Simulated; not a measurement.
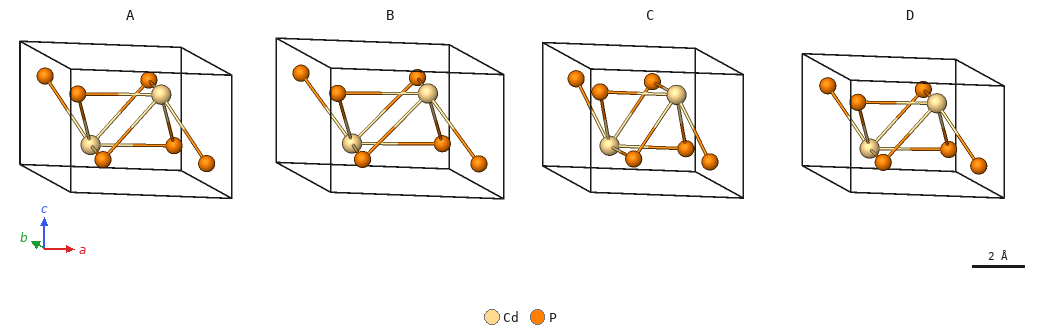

4 geometries from one relaxation of crystalline CdP$_{3}$ (built on the Ni3Sn (D0_19)_194 type) (coarse preliminary run), in shuffled order. Style: ball-and-stick. Shown: the cell of the calculation, slightly off an axis.

Case: Ni3Sn (D0_19) type (P6_3/mmc, No. 194).

Computed with DFT PBE, scalar-relativistic, plane waves, PAW. Settings: plane-wave cutoff 420 eV; k-point mesh 3 × 3 × 4; occupations gaussian; smearing width 0.1 eV; no spin polarisation; cell and atoms relaxed; force threshold 0.04 eV/Å; at most 70 steps.

Question: Order the frames from highest to lowest energy.

Answer: C, D, A, B. They are steps 0, 3, 7, 19, at +354 meV per atom, +136 meV per atom, +16.4 meV per atom relative to the last. The energy falls by 354 meV per atom in 14 accepted moves (19 points after the start). The largest force component goes from 0.32 to 0.0057 eV/Å. Pressure: −5.56 GPa at the start and 0.19 GPa at the end. The line search rejected the trial steps at points 5, 11, 14 of the run. The SCF was repeated twice at an unchanged geometry on a basis and grid sized afresh for the cell, which shifted the energy by 5.8 meV per atom at most. The largest moves relative to the cell, 0.69 Å, are those of P atoms. Cd stays in place. The drawn cell changes as follows: a = b 6.041 → 6.845 Å (+13.3 %), c 4.849 → 4.883 Å (+0.7 %); the volume changes by +29.3 %. Among the contacts that change: P–P 3.027 → 2.239 Å, Cd–P 2.985 → 3.610 Å, Cd–P 3.021 → 3.490 Å. The space group stays P6_3/mmc (No. 194). Cost: 89 s on 1 thread of Arm Neoverse V1, on a shared host, peak memory 0.44 GiB.
